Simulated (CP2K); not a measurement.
# PM6 run of C7H14 (SMILES C[C@@H]1CC[C@@H](C)C1)

Aim: the vertical singlet–triplet gap of C7H14 at PM6, from 2 runs. 

Program for the calculation: CP2K 2026.2.

2 further runs of the same task are left out: 1 that didn't finish, 1 set aside as unsound or not needed.

### Step 1. The molecule

The species is C7H14 (21 atoms), meant as a singlet with charge 0. SMILES: `C[C@@H]1CC[C@@H](C)C1`. The coordinates come from a GFN2-xTB relaxation. This is one conformer, not always the lowest.

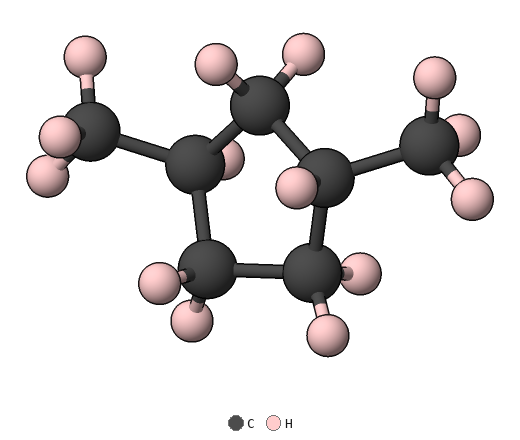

The structure, seen from a chosen angle (carbon dark grey, hydrogen pink).

### Step 2. Energy and gradient at PM6

The input, mol.inp:

```
&force_eval
   method QS
   &dft
      charge 0
      multiplicity 1
      ! Quickstep
      &qs
         method PM6
         eps_default 1.0E-10
         &se
            &coulomb
               cutoff [angstrom] 50
               rc_range [angstrom] 0
            &end coulomb
            &exchange
               cutoff [angstrom] 50
               rc_range [angstrom] 0
            &end exchange
         &end se
      &end qs
      &poisson
         periodic NONE
         poisson_solver ANALYTIC
      &end poisson
      ! self-consistent field
      &scf
         scf_guess ATOMIC
         eps_scf 1.0E-06
         max_scf 150
         added_mos 8
         &diagonalization
            algorithm STANDARD
         &end diagonalization
         &mixing
            method DIRECT_P_MIXING
            alpha 0.4
         &end mixing
      &end scf
      &print
         &moments
            periodic F
            reference COM
            max_moment 1
         &end moments
         &mo ON
            energies T
            occupation_numbers T
            ndigits 6
            &each
               qs_scf 0
            &end each
            add_last NUMERIC
         &end mo
         &hirshfeld OFF
         &end hirshfeld
      &end print
   &end dft
   &subsys
      ! vacuum box
      &cell
         abc [angstrom] 15.6 18.1 16.2
         periodic NONE
      &end cell
      &coord
         C      0.328070    -2.516430     0.428160
         C      0.362960    -1.007780     0.629700
         C     -0.989530    -0.427610     1.056760
         C     -0.894210     1.034290     0.639540
         C     -0.236550     0.966590    -0.742890
         C      0.457270     2.263000    -1.137540
         C      0.727450    -0.233580    -0.653140
         H      0.050090    -3.017280     1.353280
         H      1.304430    -2.883840     0.119180
         H     -0.398380    -2.782080    -0.337400
         H      1.098870    -0.778340     1.407070
         H     -1.177240    -0.553480     2.122470
         H     -1.793300    -0.918960     0.504930
         H     -1.862640     1.532670     0.614550
         H     -0.245760     1.575950     1.331080
         H     -1.011800     0.748100    -1.484420
         H     -0.257610     3.082470    -1.171390
         H      1.233040     2.514750    -0.416970
         H      0.916650     2.167650    -2.119100
         H      1.761790     0.108150    -0.614620
         H      0.626400    -0.874230    -1.529260
      &end coord
      &topology
         &center_coordinates
         &end center_coordinates
      &end topology
   &end subsys
   &print
      &forces ON
      &end forces
   &end print
&end force_eval
&global
   project_name mol
   run_type ENERGY_FORCE
   print_level MEDIUM
&end global
```

Command:

```sh
OMP_NUM_THREADS=1 cp2k.psmp mol.inp > mol.out
```

Output:

```text
CP2K| version string:                                       CP2K version 2026.2
[...]
 GLOBAL| Method name                                                        CP2K
[...]
 GLOBAL| Run type                                                   ENERGY_FORCE
[...]
                             - Atoms:                                         21
[...]
                             - Spherical basis functions:                     42
[...]
 Number of electrons:                                                         42
[...]
     1 P_Mix/Diag. 0.40E+00    0.0     0.80841942       -25.3726381411 -2.54E+01
[...]
    16 DIIS/Diag.  0.25E-06    0.0     0.00000096       -38.5395163944 -1.77E-11
  *** SCF run converged in    16 steps ***
  Core-core repulsion energy [eV]:                           4472.06015638581903
  Core Hamiltonian energy [eV]:                             -1656.60959304351036
  Two-electron integral energy [eV]:                        -7728.32827519360490
  Electronic energy [eV]:                                   -5520.77373064031235
  Total energy [eV]:                                        -1048.71357425449355
  Atomic reference energy [eV]:                              1047.37289962538193
  Heat of formation [kcal/mol]:                               -30.91669386116288
[...]
 SE_DIPOLE| Moment [Debye]         -0.07275372       0.02286393       0.06455101
 SE_DIPOLE| Derivative [a.u.]       0.00000000       0.00000000       0.00000000
 ENERGY| Total FORCE_EVAL ( QS ) energy [hartree]            -38.539516394416466
 FORCES| Atomic forces [hartree/bohr]
 FORCES|   Atom     x               y               z               |f|
 FORCES|      1 -8.37554799E-04  2.46597183E-03 -3.33142889E-04   2.62554743E-03
 FORCES|      2  2.61098907E-03 -4.35429037E-03 -2.16857209E-03   5.52085260E-03
 FORCES|      3 -4.25706914E-03 -2.70848409E-03  5.15358905E-03   7.21235078E-03
 FORCES|      4 -4.10222853E-03  5.43691123E-03  2.39308567E-03   7.21908177E-03
 FORCES|      5  3.54503164E-03  2.38313273E-03 -3.46895758E-03   5.50274819E-03
 FORCES|      6 -4.63913050E-04 -2.03722606E-03  1.63537650E-03   2.65329260E-03
 FORCES|      7  2.91416716E-03 -9.36132449E-04 -2.62932662E-03   4.03510503E-03
 FORCES|      8 -9.69483820E-04 -3.62469575E-03  2.53642704E-03   4.52899330E-03
 FORCES|      9  2.90600755E-03 -3.10943995E-03 -1.27878564E-03   4.44396100E-03
 FORCES|     10 -2.27047815E-03 -3.90578336E-03 -2.76994954E-03   5.29932403E-03
 FORCES|     11  8.86331645E-03  2.19479304E-03  7.85994726E-03   1.20479984E-02
 FORCES|     12 -2.07510370E-03 -1.08602088E-03  5.06284851E-03   5.57834489E-03
 FORCES|     13 -7.96397537E-03 -4.37287372E-03 -3.77632435E-04   9.09337861E-03
[...]
```

Run time: 0.3 s. Hardware: 1 thread of Arm Neoverse V1, shared host.

### Step 3. The triplet at the same level

The input, gas.inp:

```
&GLOBAL
  PROJECT gas
  RUN_TYPE ENERGY_FORCE
  PRINT_LEVEL MEDIUM
&END GLOBAL

&FORCE_EVAL
  METHOD Quickstep
  &DFT
    MULTIPLICITY 3
    LSD T
    &QS
      METHOD PM6
      EPS_DEFAULT 1.0E-10
      &SE
        &COULOMB
          CUTOFF [angstrom] 50
          RC_RANGE [angstrom] 0
        &END COULOMB
        &EXCHANGE
          CUTOFF [angstrom] 50
          RC_RANGE [angstrom] 0
        &END EXCHANGE
      &END SE
    &END QS
    ! no periodic images
    &POISSON
      PERIODIC NONE
      POISSON_SOLVER ANALYTIC
    &END POISSON
    &SCF
      SCF_GUESS ATOMIC
      EPS_SCF 1.0E-06
      MAX_SCF 50
      &OT
        MINIMIZER DIIS
        PRECONDITIONER FULL_SINGLE_INVERSE
      &END OT
      &OUTER_SCF
        EPS_SCF 1.0E-06
        MAX_SCF 8
      &END OUTER_SCF
    &END SCF
    &PRINT
      &MOMENTS
        PERIODIC F
        REFERENCE COM
        MAX_MOMENT 1
      &END MOMENTS
      &MO_CUBES
        NLUMO 1
        NHOMO -1
        WRITE_CUBE F
      &END MO_CUBES
      &HIRSHFELD OFF
      &END HIRSHFELD
    &END PRINT
  &END DFT
  ! structure
  &SUBSYS
    &CELL
      ABC 15.6 18.1 16.2
      PERIODIC NONE
    &END CELL
    &COORD
      C      0.328070    -2.516430     0.428160
      C      0.362960    -1.007780     0.629700
      C     -0.989530    -0.427610     1.056760
      C     -0.894210     1.034290     0.639540
      C     -0.236550     0.966590    -0.742890
      C      0.457270     2.263000    -1.137540
      C      0.727450    -0.233580    -0.653140
      H      0.050090    -3.017280     1.353280
      H      1.304430    -2.883840     0.119180
      H     -0.398380    -2.782080    -0.337400
      H      1.098870    -0.778340     1.407070
      H     -1.177240    -0.553480     2.122470
      H     -1.793300    -0.918960     0.504930
      H     -1.862640     1.532670     0.614550
      H     -0.245760     1.575950     1.331080
      H     -1.011800     0.748100    -1.484420
      H     -0.257610     3.082470    -1.171390
      H      1.233040     2.514750    -0.416970
      H      0.916650     2.167650    -2.119100
      H      1.761790     0.108150    -0.614620
      H      0.626400    -0.874230    -1.529260
    &END COORD
    &TOPOLOGY
      &CENTER_COORDINATES
      &END CENTER_COORDINATES
    &END TOPOLOGY
  &END SUBSYS
  ! extra output
  &PRINT
    &FORCES ON
    &END FORCES
  &END PRINT
&END FORCE_EVAL
```

Command:

```sh
OMP_NUM_THREADS=1 cp2k.psmp -i gas.inp > gas.out 2>&1
```

Output:

```text
CP2K| version string:                                       CP2K version 2026.2
[...]
 GLOBAL| Method name                                                        CP2K
[...]
 GLOBAL| Run type                                                   ENERGY_FORCE
[...]
                             - Atoms:                                         21
[...]
                             - Spherical basis functions:                     42
[...]
 Number of electrons:                                                         22
[...]
     1 OT DIIS     0.80E-01    0.0     0.10819718       -27.1993009298 -2.72E+01
[...]
     6 OT DIIS     0.80E-01    0.0     0.00000075       -38.2823580302 -4.06E-09
  *** SCF run converged in     6 steps ***
  Core-core repulsion energy [eV]:                           4472.06015638581903
  Core Hamiltonian energy [eV]:                             -1650.46319783447802
  Two-electron integral energy [eV]:                        -7726.62579569019908
  Electronic energy [eV]:                                   -5513.77609567957825
  Total energy [eV]:                                        -1041.71593929375831
  Atomic reference energy [eV]:                              1047.37289962538193
  Heat of formation [kcal/mol]:                               130.45261464629860
[...]
 SE_DIPOLE| Moment [Debye]         -0.37573949       0.12037178       0.33778111
 SE_DIPOLE| Derivative [a.u.]       0.00000000       0.00000000       0.00000000
 *** WARNING in qs_scf_post_se.F:140 :: Printing of MO cube files not ***
 *** implemented for Semi-Empirical method.                           ***
 ENERGY| Total FORCE_EVAL ( QS ) energy [hartree]            -38.282358031882524
 FORCES| Atomic forces [hartree/bohr]
 FORCES|   Atom     x               y               z               |f|
 FORCES|      1 -7.04992850E-03  1.71171388E-03  1.00231071E-03   7.32366595E-03
 FORCES|      2 -3.67058084E-04  2.04534702E-02 -2.14442143E-03   2.05688531E-02
 FORCES|      3 -2.73105669E-03 -2.13939511E-01  5.85369585E-02   2.21820081E-01
 FORCES|      4  1.67664558E-02  2.09452936E-01 -7.11666347E-02   2.21847552E-01
 FORCES|      5 -4.94978729E-03 -1.87778416E-02  6.84465084E-03   2.05902155E-02
 FORCES|      6 -1.76095406E-03  1.13773924E-03  7.05428200E-03   7.35923258E-03
 FORCES|      7  5.72220690E-03 -1.84144908E-03 -5.15549731E-03   7.91920066E-03
 FORCES|      8 -9.43241182E-04 -3.93428904E-03  2.74459692E-03   4.88887988E-03
 FORCES|      9  3.33086368E-03 -1.66290603E-03 -1.21256047E-03   3.91538149E-03
 FORCES|     10 -2.43320899E-03 -4.15610573E-03 -3.08114684E-03   5.71727091E-03
 FORCES|     11  9.03599116E-03  2.07509499E-03  7.72756139E-03   1.20693977E-02
 FORCES|     12 -1.47800318E-03  1.60910942E-02  4.14676750E-03   1.66824305E-02
 FORCES|     13 -1.04357180E-02  1.46749296E-02 -7.62745581E-03   1.95559672E-02
[...]
```

Wall time 2.1 s (1 thread of Arm Neoverse V1, shared host).

### Step 4. What came out

Level: PM6.

```
                                          quantity           value
                             singlet: total energy    -38.53952 Eh
                            singlet: dipole moment          0.10 D
                              singlet: HOMO energy       -10.90 eV
                              singlet: LUMO energy         3.84 eV
                            singlet: HOMO–LUMO gap        14.74 eV
singlet: heat of formation at this unrelaxed shape  -30.9 kcal/mol
                 singlet: largest force on an atom      0.620 eV/Å
                             triplet: total energy    -38.28236 Eh
                            triplet: dipole moment          0.52 D
triplet: heat of formation at this unrelaxed shape  130.5 kcal/mol
                 triplet: largest force on an atom     11.408 eV/Å
  vertical energy of the triplet above the singlet        6.998 eV
```

**Reading.** At this shape the triplet lies 7.00 eV (675 kJ/mol) above the singlet. The largest force (singlet) is 0.62 eV/Å: the shape isn't a stationary point for this species at this level.
